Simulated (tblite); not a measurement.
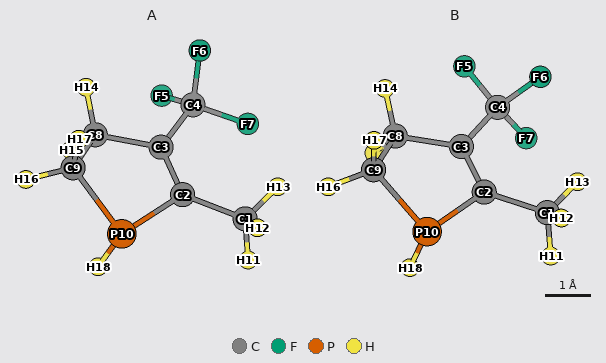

Two geometries of C$_{6}$H$_{8}$F$_{3}$P, drawn at one scale. One is the start of a relaxation, the other its converged end. Style: ball-and-stick. Shown at a tilt.

Theory: GFN2-xTB geometry optimisation, gas phase in tblite. 

Q: Which one is relaxed?

A: Structure B is the relaxed one. F6 moves most after the best rigid fit: 1.03 Å. Largest moves by element: F 1.03 Å, H 0.23 Å, C 0.15 Å, P 0.12 Å. Near-neighbour distances that change, for instance: C2–P10 1.884 → 1.847 Å, C9–P10 1.846 → 1.866 Å, C1–C2 1.504 → 1.487 Å, P10–H18 1.421 → 1.408 Å. Bond angles that change, for instance: C2–C3–C4 128.7° → 123.6°, C4–C3–C8 114.6° → 118.8°, C2–P10–H18 96.9° → 92.8°. Groups turn about C3–C4 by about 45°. After 111 geometry steps the energy has fallen by 2.60 kcal/mol.

Timing: the GFN2-xTB geometry optimisation behind this (18 atoms in its input) took 0.69 s (wall time) on one thread of Arm Neoverse V2, with a peak memory of 0.17 GiB. The host was shared with other jobs, which can slow a run.
